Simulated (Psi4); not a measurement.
# CH2F3Si (SMILES [CH2][Si](F)(F)F): U-wB97X/def2-SVP

What is the energy change on altering one bond length of CH2F3Si at U-wB97X/def2-SVP? 

The results are computed with Psi4 1.11.

2 further runs of the same task are left out: 2 set aside as unsound or not needed.

### Step 1. Starting point

CH2F3Si has 7 atoms, charge 0, and is taken as a doublet. SMILES: `[CH2][Si](F)(F)F`. The shape is that of a PBE0-D4/def2-TZVP optimisation.

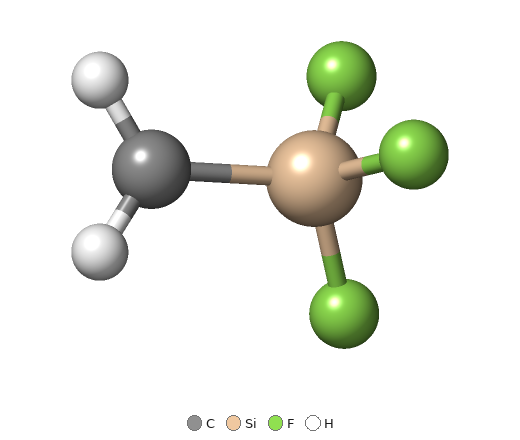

The structure, seen from a chosen angle (carbon grey, silicon light orange, fluorine green, hydrogen white).

### Step 2. The energy at U-wB97X/def2-SVP

ch2f3si.inp reads:

```
memory 2.2 GB

molecule {
  0 2
  C
  Si 1 1.811516
  F 2 1.576555 1 111.05376
  F 2 1.577975 3 106.80421 1 123.20232
  F 2 1.576655 3 108.20302 4 114.51359
  H 1 1.084033 2 122.16648 3 27.94633
  H 1 1.084079 6 115.63589 2 -178.96505
  symmetry c1
  no_reorient
  no_com
}

set reference uks
set puream true
set e_convergence 1e-09
set d_convergence 1e-08
set scf_type pk
set dft_radial_points 99
set dft_spherical_points 590
set maxiter 100

E, wfn = energy('wb97x/def2-SVP', return_wfn=True)
oeprop(wfn, 'DIPOLE', 'WIBERG_LOWDIN_INDICES', 'MULLIKEN_CHARGES')
```

Run with:

```sh
psi4 ch2f3si.inp ch2f3si.out -n 1
```

ch2f3si.out:

```text
Psi4 1.11 release

   => Loading Basis Set <=

    Name: DEF2-SVP
    Role: ORBITAL
    Keyword: BASIS

         ---------------------------------------------------------
                                   SCF
                              UKS Reference
                        1 Threads,   2098 MiB Core
         ---------------------------------------------------------

  ==> Geometry <==

    Molecular point group: c1
    Full point group: C1

    Geometry (in Angstrom), charge = 0, multiplicity = 2:

       Center              X                  Y                   Z               Mass
    ------------   -----------------  -----------------  -----------------  -----------------
         C           -0.000269115245     0.000182394237    -1.878006728652    12.000000000000
         SI          -0.000269115245     0.000182394237    -0.066490728652    27.976926534650
         F           -0.000269115245    -1.471127726356     0.499876817262    18.998403162730
         F           -1.264245700065     0.723089489056     0.541599417554    18.998403162730
         F            1.265945865130     0.747213075936     0.503145798529    18.998403162730
         H           -0.430315437734    -0.810448034873    -2.455125445211     1.007825032230
         H            0.414013738012     0.818768117213    -2.455513793438     1.007825032230

  Running in c1 symmetry.

  Rotational constants: A =      0.13589  B =      0.12945  C =      0.12626 [cm^-1]
  Rotational constants: A =   4073.99863  B =   3880.88986  C =   3785.11753 [MHz]
  Nuclear repulsion =  252.903408551462377

  Charge       = 0
  Multiplicity = 2
  Electrons    = 49
  Nalpha       = 25
  Nbeta        = 24

  ==> Algorithm <==

  SCF Algorithm Type is PK.
  DIIS enabled.
  MOM disabled.
  Fractional occupation disabled.
  Guess Type is SAD.
  Energy threshold   = 1.00e-09
  Density threshold  = 1.00e-08
  Integral threshold = 1.00e-12

  ==> Primary Basis <==

  Basis Set: DEF2-SVP
    Blend: DEF2-SVP
    Number of shells: 38
    Number of basis functions: 84
    Number of Cartesian functions: 89
    Spherical Harmonics?: true
    Max angular momentum: 2

  ==> DFT Potential <==

   => LibXC <=

    Version 7.1.2

   => Composite Functional: WB97X <=

    wB97X Hyb-GGA Exchange-Correlation Functional

    Deriv               =              1
    GGA                 =           TRUE
    Meta                =          FALSE

    Exchange Hybrid     =           TRUE
    MP2 Hybrid          =          FALSE

   => Exchange-Correlation Functionals <=

    1.0000   wB97X range-separated functional

   => Exact (HF) Exchange <=

    0.8423            HF,LR [omega = 0.3000]
    0.1577               HF

   => LibXC Density Thresholds  <==

    XC_HYB_GGA_XC_WB97X:  1.00E-14

   => Molecular Quadrature <=

    Radial Scheme          =       TREUTLER
    Pruning Scheme         =           NONE
    Nuclear Scheme         =       TREUTLER

    Blocking Scheme        =         OCTREE
    BS radius alpha        =              1
    Pruning alpha          =              1
    Radial Points          =             99
    Spherical Points       =            590
    Total Points           =         390396
    Total Blocks           =           2836
    Max Points             =            256
    Max Functions          =             82
    Weights Tolerance      =       1.00E-15

  ==> Integral Setup <==

  Using in-core PK algorithm.
   Calculation information:
      Number of atoms:                   7
      Number of AO shells:              38
      Number of primitives:             76
      Number of atomic orbitals:        89
      Number of basis functions:        84

      Integral cutoff                 1.00e-12
      Number of threads:                 1

  Performing in-core PK
  Using 19122705 doubles for integral storage.
  We computed 244248 shell quartets total.
  Whereas there are 274911 unique shell quartets.

  Computing range-separated integrals for PK
  We computed 244248 wK shell quartets total.
  Whereas there are 274911 wK unique shell quartets.

  ==> DiskJK: Disk-Based J/K Matrices <==

    J tasked:                  Yes
    K tasked:                  Yes
    wK tasked:                 Yes
    Omega:               3.000E-01
    Memory [MiB]:              886
    Schwarz Cutoff:          1E-12

  Cached 100.0% of DFT collocation blocks in 0.671 [GiB].

  Minimum eigenvalue in the overlap matrix is 1.3518440552E-02.
  Reciprocal condition number of the overlap matrix is 3.0029487775E-03.
    Using symmetric orthogonalization.

  ==> Pre-Iterations <==

  SCF Guess: Superposition of Atomic Densities via on-the-fly atomic UHF (no occupation information).

   -------------------------
    Irrep   Nso     Nmo
   -------------------------
     A         84      84
   -------------------------
    Total      84      84
   -------------------------

  ==> Iterations <==

                        Total Energy        Delta E     RMS |[F,P]|

   @UKS iter SAD:  -627.14263018277222   -6.27143e+02   0.00000e+00
   @UKS iter   1:  -627.89537026983453   -7.52740e-01   7.03835e-03 DIIS/ADIIS
   @UKS iter   2:  -627.93139971188430   -3.60294e-02   6.59921e-03 DIIS/ADIIS
   @UKS iter   3:  -628.02463037365953   -9.32307e-02   5.57888e-04 DIIS/ADIIS
   @UKS iter   4:  -628.02565966050827   -1.02929e-03   1.55952e-04 DIIS/ADIIS
   @UKS iter   5:  -628.02579149966914   -1.31839e-04   2.61869e-05 DIIS
   @UKS iter   6:  -628.02579859622995   -7.09656e-06   1.00136e-05 DIIS
   @UKS iter   7:  -628.02579981543863   -1.21921e-06   3.79477e-06 DIIS
   @UKS iter   8:  -628.02579987632191   -6.08833e-08   1.76046e-06 DIIS
   @UKS iter   9:  -628.02579989016772   -1.38458e-08   3.26602e-07 DIIS
   @UKS iter  10:  -628.02579989094897   -7.81256e-10   6.23371e-08 DIIS
   @UKS iter  11:  -628.02579989098967   -4.06999e-11   1.50993e-08 DIIS
   @UKS iter  12:  -628.02579989099286   -3.18323e-12   3.78467e-09 DIIS
  Energy and wave function converged.

  ==> Post-Iterations <==

   Electrons on quadrature grid:
      Nalpha   =   25.0000008168 ; deviation = 8.168e-07
      Nbeta    =   24.0000008320 ; deviation = 8.320e-07
      Ntotal   =   49.0000016488 ; deviation = 1.649e-06

   @Spin Contamination Metric:   3.408832257E-03
   @S^2 Expected:                7.500000000E-01
   @S^2 Observed:                7.534088323E-01
   @S   Expected:                5.000000000E-01
   @S   Observed:                5.000000000E-01

    Orbital Energies [Eh]
    ---------------------

    Alpha Occupied:

       1A    -66.234044     2A    -24.753743     3A    -24.753611
       4A    -24.752344     5A    -10.313891     6A     -5.491007
       7A     -3.852749     8A     -3.852464     9A     -3.848453
      10A     -1.331744    11A     -1.300768    12A     -1.299225
      13A     -0.848750    14A     -0.694575    15A     -0.628382
      16A     -0.626063    17A     -0.609400    18A     -0.576194
      19A     -0.571596    20A     -0.566514    21A     -0.546377
      22A     -0.537413    23A     -0.527472    24A     -0.502080
      25A     -0.385014

    Alpha Virtual:

      26A      0.136497    27A      0.161144    28A      0.196042
      29A      0.218638    30A      0.226119    31A      0.287047
      32A      0.331564    33A      0.495271    34A      0.509294
      35A      0.513880    36A      0.534228    37A      0.556147
      38A      0.611014    39A      0.634493    40A      0.679545
      41A      0.744282    42A      0.767195    43A      0.828605
      44A      0.927456    45A      0.959969    46A      0.965687
      47A      1.254575    48A      1.278156    49A      1.290979
      50A      1.312514    51A      1.315316    52A      1.343015
      53A      1.346518    54A      1.461213    55A      1.463351
      56A      1.546510    57A      1.572316    58A      1.697424
      59A      1.743497    60A      1.788095    61A      1.806512
      62A      1.937946    63A      2.013466    64A      2.076460
      65A      2.132904    66A      2.267338    67A      2.479115
      68A      2.896737    69A      2.958275    70A      3.103985
      71A      3.141548    72A      3.142780    73A      3.151012
      74A      3.151645    75A      3.152115    76A      3.160036
      77A      3.193708    78A      3.204221    79A      3.330727
      80A      3.416285    81A      3.430080    82A      3.550042
      83A      3.717437    84A      3.724348

    Beta Occupied:

       1A    -66.234119     2A    -24.753606     3A    -24.753449
       4A    -24.751899     5A    -10.305772     6A     -5.491138
       7A     -3.852838     8A     -3.852420     9A     -3.848726
      10A     -1.331089    11A     -1.300381    12A     -1.298253
      13A     -0.805075    14A     -0.691260    15A     -0.627621
      16A     -0.623671    17A     -0.605545    18A     -0.572775
      19A     -0.570361    20A     -0.560584    21A     -0.543353
      22A     -0.533243    23A     -0.526555    24A     -0.488060

    Beta Virtual:

      25A     -0.038068    26A      0.142826    27A      0.161708
      28A      0.199943    29A      0.229371    30A      0.239121
      31A      0.288120    32A      0.335296    33A      0.495663
      34A      0.509559    35A      0.513981    36A      0.533549
      37A      0.556525    38A      0.639572    39A      0.658654
      40A      0.678280    41A      0.761438    42A      0.776387
      43A      0.827640    44A      0.930538    45A      0.966296
      46A      0.972403    47A      1.268541    48A      1.278957
      49A      1.306429    50A      1.317667    51A      1.318250
      52A      1.343375    53A      1.346922    54A      1.462172
      55A      1.463573    56A      1.547095    57A      1.594378
      58A      1.695906    59A      1.753037    60A      1.787999
      61A      1.807942    62A      1.939582    63A      2.078804
      64A      2.085434    65A      2.180973    66A      2.319945
      67A      2.494508    68A      2.914337    69A      2.969726
      70A      3.104342    71A      3.142028    72A      3.143296
      73A      3.151736    74A      3.152253    75A      3.152580
      76A      3.160730    77A      3.195020    78A      3.205266
      79A      3.331250    80A      3.417446    81A      3.431098
      82A      3.550669    83A      3.718270    84A      3.724755

    Final Occupation by Irrep:
              A
    DOCC [    24 ]
    SOCC [     1 ]
    NA   [    25 ]
    NB   [    24 ]

  @UKS Final Energy:  -628.02579989099286

   => Energetics <=

    Nuclear Repulsion Energy =            252.9034085514623769
    One-Electron Energy =               -1374.5458219796796584
    Two-Electron Energy =                 536.5971590323084683
    DFT Exchange-Correlation Energy =     -42.9805454950841224
    Empirical Dispersion Energy =           0.0000000000000000
    VV10 Nonlocal Energy =                  0.0000000000000000
    Total Energy =                       -628.0257998909928574

  UHF NO Occupations:
  HONO-2 :   23  A 1.9996941
  HONO-1 :   24  A 1.9988819
  HONO-0 :   25  A 1.0000000
  LUNO+0 :   26  A 0.0011181
  LUNO+1 :   27  A 0.0003059
  LUNO+2 :   28  A 0.0002290
  LUNO+3 :   29  A 0.0000461

Computation Completed

Properties will be evaluated at   0.000000,   0.000000,   0.000000 [a0]

Properties computed using the SCF density matrix

 Multipole Moments:

 ------------------------------------------------------------------------------------
     Multipole            Electronic (a.u.)      Nuclear  (a.u.)        Total (a.u.)
 ------------------------------------------------------------------------------------

 L = 1.  Multiply by 2.5417464519 to convert [e a0] to [Debye]
 Dipole X            :          0.0093888           -0.0166382           -0.0072494
 Dipole Y            :         -0.0047525            0.0085822            0.0038297
 Dipole Z            :          5.1237045           -6.0621498           -0.9384453
 Magnitude           :                                                    0.9384811

 ------------------------------------------------------------------------------------

	total time  =         13 seconds =       0.22 minutes

Properties will be evaluated at   0.000000,   0.000000,   0.000000 [a0]
OEProp: No title given, name of density matrix used for the following properties is 'SCF alpha density'

 Multipole Moments:

 ------------------------------------------------------------------------------------
     Multipole            Electronic (a.u.)      Nuclear  (a.u.)        Total (a.u.)
 ------------------------------------------------------------------------------------

 L = 1.  Multiply by 2.5417464519 to convert [e a0] to [Debye]
 Dipole X            :          0.0093888           -0.0166382           -0.0072494
 Dipole Y            :         -0.0047525            0.0085822            0.0038297
 Dipole Z            :          5.1237045           -6.0621498           -0.9384453
 Magnitude           :                                                    0.9384811

 ------------------------------------------------------------------------------------
  Mulliken Charges: (a.u.)
   Center  Symbol    Alpha    Beta     Spin     Total
       1     C     3.70053  2.66356  1.03697 -0.36409
       2    SI     6.46188  6.44872  0.01316  1.08940
       3     F     4.66007  4.65568  0.00439 -0.31574
       4     F     4.66270  4.65122  0.01148 -0.31391
       5     F     4.66029  4.65527  0.00502 -0.31556
       6     H     0.42715  0.46267 -0.03552  0.11018
       7     H     0.42739  0.46289 -0.03550  0.10973

   Total alpha = 25.00000, Total beta = 24.00000, Total charge = -0.00000

  Wiberg Bond Indices using Orthogonal Lowdin Orbitals:

  Total Bond Index:
  Irrep: 1 Size: 7 x 7

                 1                   2                   3                   4                   5

    1     0.00000000000000     1.14655023302267     0.03273671521143     0.03698782072759     0.03313315855707
    2     1.14655023302267     0.00000000000000     1.34337847597192     1.34238356107613     1.34338740356788
    3     0.03273671521143     1.34337847597192     0.00000000000000     0.03004222073818     0.02850138658850
    4     0.03698782072759     1.34238356107613     0.03004222073818     0.00000000000000     0.03019712963167
    5     0.03313315855707     1.34338740356788     0.02850138658850     0.03019712963167     0.00000000000000
    6     1.00350164710385     0.05078211245985     0.00281698012767     0.00203563899879     0.00434159612145
    7     1.00351715490113     0.05072942912615     0.00453289499001     0.00195152800943     0.00267908434702

                 6                   7

    1     1.00350164710385     1.00351715490113
    2     0.05078211245985     0.05072942912615
    3     0.00281698012767     0.00453289499001
    4     0.00203563899879     0.00195152800943
    5     0.00434159612145     0.00267908434702
    6     0.00000000000000     0.03415027762130
    7     0.03415027762130     0.00000000000000

  Alpha Contribution:
  Irrep: 1 Size: 7 x 7

                 1                   2                   3                   4                   5

    1     0.00000000000000     0.64357452251526     0.01689205499642     0.01757169119763     0.01694605182777
    2     0.64357452251526     0.00000000000000     0.66724164400615     0.66227187487234     0.66685300601418
    3     0.01689205499642     0.66724164400615     0.00000000000000     0.01495198575167     0.01385495583008
    4     0.01757169119763     0.66227187487234     0.01495198575167     0.00000000000000     0.01506463680034
    5     0.01694605182777     0.66685300601418     0.01385495583008     0.01506463680034     0.00000000000000
    6     0.51654014439667     0.02639079476877     0.00144489579391     0.00116599512466     0.00231383761802
    7     0.51653880138510     0.02636216635214     0.00240580001602     0.00111984090417     0.00138219844777

                 6                   7

    1     0.51654014439667     0.51653880138510
    2     0.02639079476877     0.02636216635214
    3     0.00144489579391     0.00240580001602
    4     0.00116599512466     0.00111984090417
    5     0.00231383761802     0.00138219844777
    6     0.00000000000000     0.01730296930936
    7     0.01730296930936     0.00000000000000

  Beta Contribution:
  Irrep: 1 Size: 7 x 7

                 1                   2                   3                   4                   5

    1     0.00000000000000     0.50297571050741     0.01584466021501     0.01941612952996     0.01618710672930
    2     0.50297571050741     0.00000000000000     0.67613683196576     0.68011168620379     0.67653439755370
    3     0.01584466021501     0.67613683196576     0.00000000000000     0.01509023498651     0.01464643075843
    4     0.01941612952996     0.68011168620379     0.01509023498651     0.00000000000000     0.01513249283134
    5     0.01618710672930     0.67653439755370     0.01464643075843     0.01513249283134     0.00000000000000
    6     0.48696150270718     0.02439131769108     0.00137208433376     0.00086964387413     0.00202775850344
    7     0.48697835351603     0.02436726277401     0.00212709497399     0.00083168710526     0.00129688589925

                 6                   7

    1     0.48696150270718     0.48697835351603
    2     0.02439131769108     0.02436726277401
    3     0.00137208433376     0.00212709497399
    4     0.00086964387413     0.00083168710526
    5     0.00202775850344     0.00129688589925
    6     0.00000000000000     0.01684730831195
    7     0.01684730831195     0.00000000000000

  Atomic Valences:

 #  #
 Irrep: 1
      1:    3.256426729523732
      2:    5.277211215224605
      3:    1.442008673627710
      4:    1.443597899181791
      5:    1.442239758813592
      6:    1.097628252432922
      7:    1.097560368995045

    Psi4 run time: 0:00:12.88
```

It took 14 s on 1 thread of Intel Xeon 6975P-C (Granite Rapids), shared host; peak memory 1.1 GiB.

(Continued in part 2 of 2.)
